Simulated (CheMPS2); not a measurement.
# DMRG/ANO-RCC-MB run of GaH2O2 (SMILES [OH][Ga][OH])

Aim: the vertical electron affinity of GaH2O2 at DMRG/ANO-RCC-MB, from 2 runs. 

Program for the calculation: CheMPS2 1.8.12.

3 further runs of the same task are left out: 2 that didn't finish, 1 set aside as unsound or not needed.

## 1. The structure to begin with

GaH2O2 has 5 atoms, charge 0, and is taken as a doublet. SMILES: `[OH][Ga][OH]`. The coordinates come from a PBE0-D4/def2-TZVP relaxation. This is one conformer, not always the lowest.

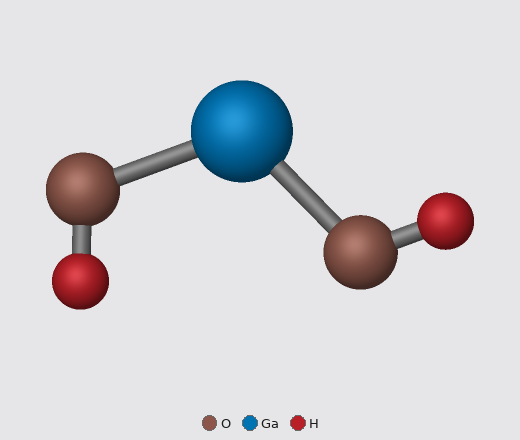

The structure, seen from a chosen angle (oxygen brown, gallium blue, hydrogen red).

## 2. The energy at DMRG/ANO-RCC-MB

File integrals.py:

```python
from pyscf import ao2mo, cc, dft, gto, mcscf, mp, scf
from pyscf.tools import fcidump

geom = """
O     -0.70033250     0.04081808    -2.40826697
Ga    -0.58902763    -1.42447555     0.66820716
O      1.16822869     0.29271858     3.00674324
H     -1.63914844    -0.87796676    -3.65945464
H      1.85476619     1.82963283     2.31434758
"""
mol = gto.M(
    atom=geom,
    basis="ano-rcc-mb",
    unit="bohr",
    spin=1,
    verbose=3,
    max_memory=2000,
)
print("basis functions = %d" % (mol.nao))
mf = scf.ROHF(mol)
mf.conv_tol = 1e-10
mf.max_cycle = 200
mf.kernel()
if not mf.converged:
    mf = mf.newton().run(mf.mo_coeff, mf.mo_occ)
print(f"reference energy = {mf.e_tot:.10f}")
# MP2, CCSD and CCSD(T) with the same frozen core
ref = scf.UHF(mol).run(mf.make_rdm1(), conv_tol=1e-10)
pt = mp.MP2(ref, frozen=11).run()
mycc = cc.CCSD(ref, frozen=11)
mycc.max_cycle = 150
mycc.kernel()
print(f"E(MP2) = {pt.e_tot:.10f}")
if mycc.converged:
    print(f"CCSD total energy = {mycc.e_tot:.10f}")
    print(f"E(CCSD(T)) = {mycc.e_tot + mycc.ccsd_t():.10f}")
# a few density functionals on the same geometry and basis
ks = dft.UKS(mol, xc="pbe").set(conv_tol=1e-9, verbose=3).run(mf.make_rdm1())
if ks.converged:
    print("E(PBE) = %.8f" % (ks.e_tot))
ks = dft.UKS(mol, xc="revpbe").set(conv_tol=1e-9, verbose=3).run(mf.make_rdm1())
if ks.converged:
    print(f"E(revPBE) = {ks.e_tot:.8f}")
ks = dft.UKS(mol, xc="wb97x").set(conv_tol=1e-9, verbose=3).run(mf.make_rdm1())
if ks.converged:
    print("E(wB97X) = %.8f" % (ks.e_tot))
ks = dft.UKS(mol, xc="r2scan").set(conv_tol=1e-9, verbose=3).run(mf.make_rdm1())
if ks.converged:
    print(f"E(r2SCAN) = {ks.e_tot:.8f}")
ks = dft.UKS(mol, xc="hse06").set(conv_tol=1e-9, verbose=3).run(mf.make_rdm1())
if ks.converged:
    print(f"E(HSE06) = {ks.e_tot:.8f}")
# rotate to MP2 natural orbitals
occ_no, mo = mcscf.addons.make_natural_orbitals(mp.MP2(mf.to_uhf(), frozen=11).run())
mf.mo_coeff = mo
# write the integrals of the correlated orbitals
cas = mcscf.CASCI(mf, 19, 27)
h1, ecore = cas.get_h1eff()
fcidump.from_integrals("FCIDUMP", h1, cas.get_h2eff(), 19, 27, nuc=ecore, ms=1)
```

File dmrg.input:

```
FCIDUMP = FCIDUMP
GROUP = 0
MULTIPLICITY = 2
NELECTRONS = 27
IRREP = 0
EXCITATION = 0
SWEEP_STATES = 125, 187, 250, 250
SWEEP_ENERGY_CONV = 1e-05, 1e-05, 1e-05, 1e-07
SWEEP_MAX_SWEEPS = 4, 3, 3, 6
SWEEP_NOISE_PREFAC = 0.05, 0.05, 0.005, 0.0
SWEEP_DVDSON_RTOL = 1e-04, 1e-04, 1e-04, 1e-05
NOCC = 0
NACT = 19
NVIR = 0
MOLCAS_FIEDLER = TRUE
PRINT_CORR = TRUE
TMP_FOLDER = .
```

The run is started by

```bash
$ python integrals.py && chemps2 --file=dmrg.input
```

The program printed:

```text
$ python integrals.py
basis functions = 30
converged SCF energy = -2062.88786877844
reference energy = -2062.8878687784
converged SCF energy = -2062.88937008432  <S^2> = 0.75856418  2S+1 = 2.0085459
E(UMP2) = -2062.98918234645  E_corr = -0.0998122621296231
E(SCS-UMP2) = -2062.99096348619  E_corr = -0.101593401871197
E(UCCSD) = -2063.00780888057  E_corr = -0.1184387962539873
E(MP2) = -2062.9891823464
CCSD total energy = -2063.0078088806
UCCSD(T) correction = -0.00672228739184441
E(CCSD(T)) = -2063.0145311680
converged SCF energy = -2064.91685305157  <S^2> = 0.75137601  2S+1 = 2.0013755
E(PBE) = -2064.91685305
converged SCF energy = -2065.18608843118  <S^2> = 0.75161329  2S+1 = 2.0016126
E(revPBE) = -2065.18608843
converged SCF energy = -2065.35803868629  <S^2> = 0.75388665  2S+1 = 2.0038829
E(wB97X) = -2065.35803869
converged SCF energy = -2065.25030706798  <S^2> = 0.75286753  2S+1 = 2.0028655
E(r2SCAN) = -2065.25030707
converged SCF energy = -2064.94204229474  <S^2> = 0.75306784  2S+1 = 2.0030655
E(HSE06) = -2064.94204229
E(UMP2) = -2062.98816772853  E_corr = -0.100298950097434
E(SCS-UMP2) = -2062.99000836343  E_corr = -0.102139584989482

$ chemps2 --file=dmrg.input

Running chemps2 version 1.8.12 () with the following options:

   FCIDUMP            = FCIDUMP
   GROUP              = c1
   MULTIPLICITY       = 2
   NELECTRONS         = 27
   IRREP              = A
   EXCITATION         = 0
   SWEEP_STATES       = [ 125 ; 187 ; 250 ; 250 ]
   SWEEP_ENERGY_CONV  = [ 1e-05 ; 1e-05 ; 1e-05 ; 1e-07 ]
   SWEEP_MAX_SWEEPS   = [ 4 ; 3 ; 3 ; 6 ]
   SWEEP_NOISE_PREFAC = [ 0.05 ; 0.05 ; 0.005 ; 0 ]
   SWEEP_DVDSON_RTOL  = [ 0.0001 ; 0.0001 ; 0.0001 ; 1e-05 ]
[... 99 lines left out ...]
***     Maximum discarded weight = 7.13569366326641e-06
[... 14 lines left out ...]
***     Maximum discarded weight = 0.000176840782963053
[... 14 lines left out ...]
***     Maximum discarded weight = 0.000187273712636206
[... 14 lines left out ...]
***     Maximum discarded weight = 0.000186807435893129
[... 20 lines left out ...]
***     Minimum energy           = -2063.01361969758
[... 14 lines left out ...]
***     Minimum energy           = -2063.01370698455
[... 14 lines left out ...]
***     Minimum energy           = -2063.0137140448
[... 15 lines left out ...]
***     Maximum discarded weight = 6.10826665647472e-05
[... 14 lines left out ...]
***     Maximum discarded weight = 8.31724024925965e-05
[... 14 lines left out ...]
***     Maximum discarded weight = 8.53543559261668e-05
[... 20 lines left out ...]
***     Minimum energy           = -2063.01436808696
[... 14 lines left out ...]
***     Minimum energy           = -2063.01436921087
[... 14 lines left out ...]
***     Minimum energy           = -2063.01436946778
[... 15 lines left out ...]
***     Maximum discarded weight during the last sweep     = 8.57405635422409e-05
[... 105 lines left out ...]
   Columns 1 to 8

   -0.000000    0.000003    0.000004    0.000003    0.000002    0.000002    0.000002    0.000002
    0.000003   -0.000000    0.000003    0.000003    0.000004    0.000001    0.000001    0.000011
    0.000004    0.000003   -0.000000    0.000005    0.000005    0.000002    0.000001    0.000008
[... 15 lines of this table left out ...]
    0.000024    0.000062    0.000005    0.000075    0.000014    0.000824    0.000493    0.000783

   Columns 9 to 16

    0.000028    0.000002    0.000003    0.000012    0.000007   -0.000008    0.000008    0.000052
    0.000031    0.000001    0.000004    0.000011    0.000006   -0.000023    0.000056    0.000007
    0.000041    0.000000    0.000002    0.000015    0.000001    0.000005    0.000089    0.000042
[... 15 lines of this table left out ...]
    0.003730    0.001593    0.001967    0.001493    0.004393   -0.002084    0.002776    0.003353

   Columns 17 to 19

    0.000009    0.000016    0.000024
    0.000025    0.000002    0.000062
    0.000002    0.000008    0.000005
[... 15 lines of this table left out ...]
    0.003964    0.001047   -0.000160

--------------------------------------------------------
Two-orbital mutual information = 0.5 * ( s1(i) + s1(j) - s2(i,j) ) * ( 1 - delta(i,j) )
Hamiltonian index order is used!

   Columns 1 to 8

    0           0.000009    0.000016    0.000018    0.000006    0.000006    0.000006    0.000003
    0.000009    0           0.000012    0.000010    0.000026    0.000003    0.000003    0.000023
    0.000016    0.000012    0           0.000016    0.000024    0.000005    0.000004    0.000022
[... 15 lines of this table left out ...]
    0.000061    0.000171    0.000005    0.000256    0.000023    0.001561    0.000910    0.001719

   Columns 9 to 16

    0.000049    0.000002    0.000004    0.000013    0.000018    0.000074    0.000009    0.000158
    0.000052    0.000010    0.000003    0.000012    0.000011    0.000087    0.000205    0.000012
    0.000068    0.000013    0.000001    0.000016    0.000006    0.000028    0.000334    0.000105
[... 15 lines of this table left out ...]
    0.010171    0.003214    0.004825    0.007520    0.011237    0.006412    0.003792    0.004849

   Columns 17 to 19

    0.000012    0.000034    0.000061
    0.000046    0.000001    0.000171
    0.000001    0.000010    0.000005
[... 15 lines of this table left out ...]
    0.007858    0.001341    0

--------------------------------------------------------
```

Run time: 12 min. Hardware: 1 thread of Intel Xeon Platinum 8488C (Sapphire Rapids), shared host; peak memory 0.25 GiB.

## 3. The singlet anion: the energy at DMRG/ANO-RCC-MB

File prepare.py:

```python
from pyscf import ao2mo, cc, dft, gto, mcscf, mp, scf
from pyscf.tools import fcidump

mol = gto.M(atom="mol.xyz", basis="ano-rcc-mb", charge=-1, spin=0, verbose=3)
print("nao                            = %d" % (mol.nao))
mf = scf.RHF(mol)
mf.conv_tol = 1e-10
mf.max_cycle = 200
mf.kernel()
if not mf.converged:
    mf = mf.newton().run(mf.mo_coeff, mf.mo_occ)
print(f"E(SCF)                         = {mf.e_tot:.10f}")
# MP2, CCSD and CCSD(T) with the same frozen core
ref = mf
pt = mp.MP2(ref, frozen=11).run()
mycc = cc.CCSD(ref, frozen=11)
mycc.max_cycle = 150
mycc.kernel()
print("E(MP2)                         = %.10f" % (pt.e_tot))
if mycc.converged:
    print(f"CCSD total energy              = {mycc.e_tot:.10f}")
    print("E(CCSD(T))                     = %.10f" % (mycc.e_tot + mycc.ccsd_t()))
    print("T1                             = %.4f" % (mycc.get_t1_diagnostic()))
# a few density functionals on the same geometry and basis
ks = dft.RKS(mol, xc="pbe").set(conv_tol=1e-9, verbose=3).run()
if ks.converged:
    print("E(PBE)                         = %.8f" % (ks.e_tot))
ks = dft.RKS(mol, xc="revpbe").set(conv_tol=1e-9, verbose=3).run()
if ks.converged:
    print("E(revPBE)                      = %.8f" % (ks.e_tot))
ks = dft.RKS(mol, xc="wb97x").set(conv_tol=1e-9, verbose=3).run()
if ks.converged:
    print("E(wB97X)                       = %.8f" % (ks.e_tot))
ks = dft.RKS(mol, xc="r2scan").set(conv_tol=1e-9, verbose=3).run()
if ks.converged:
    print("E(r2SCAN)                      = %.8f" % (ks.e_tot))
ks = dft.RKS(mol, xc="hse06").set(conv_tol=1e-9, verbose=3).run()
if ks.converged:
    print("E(HSE06)                       = %.8f" % (ks.e_tot))
# rotate to MP2 natural orbitals
occ_no, mo = mcscf.addons.make_natural_orbitals(mp.MP2(mf, frozen=11).run())
mf.mo_coeff = mo
# write the integrals of the correlated orbitals
cas = mcscf.CASCI(mf, 19, 28)
h1, ecore = cas.get_h1eff()
fcidump.from_integrals("FCIDUMP", h1, cas.get_h2eff(), 19, 28, nuc=ecore, ms=0)
```

File chemps2.input:

```
FCIDUMP = FCIDUMP
GROUP = 0
MULTIPLICITY = 1
NELECTRONS = 28
IRREP = 0
EXCITATION = 0
SWEEP_STATES = 125, 250, 250
SWEEP_ENERGY_CONV = 1e-04, 1e-04, 1e-06
SWEEP_MAX_SWEEPS = 2, 2, 6
SWEEP_NOISE_PREFAC = 0.05, 0.005, 0.0
SWEEP_DVDSON_RTOL = 1e-04, 1e-04, 1e-05
NOCC = 0
NACT = 19
NVIR = 0
MOLCAS_FIEDLER = TRUE
PRINT_CORR = TRUE
TMP_FOLDER = .
```

The run is started by

```bash
$ python prepare.py && chemps2 --file=chemps2.input
```

The program printed:

```text
$ python prepare.py
nao                            = 30
converged SCF energy = -2062.86914978629
E(SCF)                         = -2062.8691497863
E(RMP2) = -2062.96327540867  E_corr = -0.0941256223760013
E(SCS-RMP2) = -2062.96683877627  E_corr = -0.0976889899824118
E(CCSD) = -2062.983199638035  E_corr = -0.1140498517456477
E(MP2)                         = -2062.9632754087
CCSD total energy              = -2062.9831996380
CCSD(T) correction = -0.00516137824848035
E(CCSD(T))                     = -2062.9883610163
T1                             = 0.0162
converged SCF energy = -2064.92675147957
E(PBE)                         = -2064.92675148
converged SCF energy = -2065.1932169698
E(revPBE)                      = -2065.19321697
converged SCF energy = -2065.37782427642
E(wB97X)                       = -2065.37782428
converged SCF energy = -2065.26412319995
E(r2SCAN)                      = -2065.26412320
converged SCF energy = -2064.95675085071
E(HSE06)                       = -2064.95675085
E(RMP2) = -2062.96327540867  E_corr = -0.0941256223760013
E(SCS-RMP2) = -2062.96683877627  E_corr = -0.0976889899824118

$ chemps2 --file=chemps2.input

Running chemps2 version 1.8.12 () with the following options:

   FCIDUMP            = FCIDUMP
   GROUP              = c1
   MULTIPLICITY       = 1
   NELECTRONS         = 28
   IRREP              = A
   EXCITATION         = 0
   SWEEP_STATES       = [ 125 ; 250 ; 250 ]
   SWEEP_ENERGY_CONV  = [ 0.0001 ; 0.0001 ; 1e-06 ]
   SWEEP_MAX_SWEEPS   = [ 2 ; 2 ; 6 ]
   SWEEP_NOISE_PREFAC = [ 0.05 ; 0.005 ; 0 ]
   SWEEP_DVDSON_RTOL  = [ 0.0001 ; 0.0001 ; 1e-05 ]
   NOCC               = [ 0 ]
   NACT               = [ 19 ]
   NVIR               = [ 0 ]
   MOLCAS_2RDM        =
   MOLCAS_3RDM        =
   MOLCAS_F4RDM       =
   MOLCAS_FOCK        =
   MOLCAS_FIEDLER     = TRUE
   MOLCAS_MPS         = FALSE
   MOLCAS_STATE_AVG   = FALSE
   PRINT_CORR         = TRUE
   TMP_FOLDER         = .

[... 45 lines left out ...]
***     Minimum energy           = -2062.9406624897
[... 39 lines left out ...]
***     Minimum energy           = -2062.97735923942
[... 7 lines left out ...]
***     Minimum energy           = -2062.98701656128
[... 6 lines left out ...]
***     Minimum energy           = -2062.98741889263
[... 8 lines left out ...]
***     Maximum discarded weight during the last sweep     = 0.000121934133124115
[... 6 lines left out ...]
***     Maximum discarded weight = 9.29589990529196e-06
[... 6 lines left out ...]
***     Maximum discarded weight = 3.36595677143749e-05
[... 7 lines left out ...]
***     Maximum discarded weight = 3.52907932900457e-05
[... 6 lines left out ...]
***     Maximum discarded weight = 3.6258671342389e-05
[... 13 lines left out ...]
***     Minimum energy           = -2062.98850848926
[... 6 lines left out ...]
***     Minimum energy           = -2062.98850963798
[... 7 lines left out ...]
***     Minimum energy           = -2062.98850972974
[... 6 lines left out ...]
***     Minimum energy           = -2062.98851055158
[... 8 lines left out ...]
***     Maximum discarded weight during the last sweep     = 3.6140532064318e-05
[... 105 lines left out ...]
   Columns 1 to 8

   -0.000000    0.000004    0.000004    0.000002    0.000002    0.000003    0.000001    0.000020
    0.000004   -0.000000    0.000005    0.000001    0.000005    0.000001    0.000001    0.000019
    0.000004    0.000005   -0.000000    0.000002    0.000003    0.000001    0.000000    0.000040
[... 15 lines of this table left out ...]
    0.000019    0.000018    0.000009    0.000014    0.000019    0.000546    0.000098    0.000840

   Columns 9 to 16

    0.000006    0.000001    0.000009    0.000006    0.000006    0.000011    0.000011    0.000055
    0.000002    0.000003    0.000007    0.000007    0.000004    0.000018    0.000008    0.000034
    0.000010    0.000001    0.000010    0.000012    0.000002    0.000031    0.000072    0.000057
[... 15 lines of this table left out ...]
    0.000740    0.000729    0.003876    0.000943    0.003034    0.001873    0.001954    0.003391

   Columns 17 to 19

    0.000008    0.000009    0.000019
    0.000061    0.000020    0.000018
    0.000006    0.000003    0.000009
[... 15 lines of this table left out ...]
    0.001938    0.002715   -0.000089

--------------------------------------------------------
Two-orbital mutual information = 0.5 * ( s1(i) + s1(j) - s2(i,j) ) * ( 1 - delta(i,j) )
Hamiltonian index order is used!

   Columns 1 to 8

    0           0.000021    0.000024    0.000006    0.000009    0.000010    0.000005    0.000043
    0.000021    0           0.000023    0.000006    0.000021    0.000004    0.000004    0.000048
    0.000024    0.000023    0           0.000009    0.000013    0.000002    0.000002    0.000091
[... 15 lines of this table left out ...]
    0.000044    0.000035    0.000015    0.000019    0.000040    0.002939    0.000156    0.003108

   Columns 9 to 16

    0.000009    0.000002    0.000025    0.000006    0.000014    0.000016    0.000019    0.000245
    0.000002    0.000003    0.000012    0.000011    0.000013    0.000036    0.000011    0.000126
    0.000028    0.000011    0.000016    0.000014    0.000004    0.000059    0.000250    0.000197
[... 15 lines of this table left out ...]
    0.001675    0.001980    0.016182    0.002314    0.026803    0.004228    0.002670    0.006591

   Columns 17 to 19

    0.000012    0.000015    0.000044
    0.000173    0.000036    0.000035
    0.000007    0.000003    0.000015
[... 15 lines of this table left out ...]
    0.002828    0.005746    0

--------------------------------------------------------
```

Run time: 6.1 min. Hardware: 1 thread of Intel Xeon Platinum 8488C (Sapphire Rapids), shared host; peak memory 0.24 GiB.

## 4. Summary of results

At DMRG/ANO-RCC-MB, 11 core orbitals frozen:

| quantity | value |
| --- | --- |
| run 1, DMRG/ANO-RCC-MB: total energy | -2063.01437 Eh |
| singlet anion: total energy | -2062.98851 Eh |
| singlet anion: T1 diagnostic of the CCSD step | 0.016 |
| vertical electron affinity (to the singlet anion) | -0.704 eV |

**Reading.** The anion lies 0.70 eV (16.2 kcal/mol) above the neutral: the electron isn't bound at this level, and such a value depends on the basis. Without diffuse functions anions come out too high. In a minimal basis such a difference can be off by several eV, whatever the method. The basis (run 1, DMRG/ANO-RCC-MB) was made for a relativistic Hamiltonian, but the run is non-relativistic. The basis (singlet anion) was made for a relativistic Hamiltonian, but the run is non-relativistic.
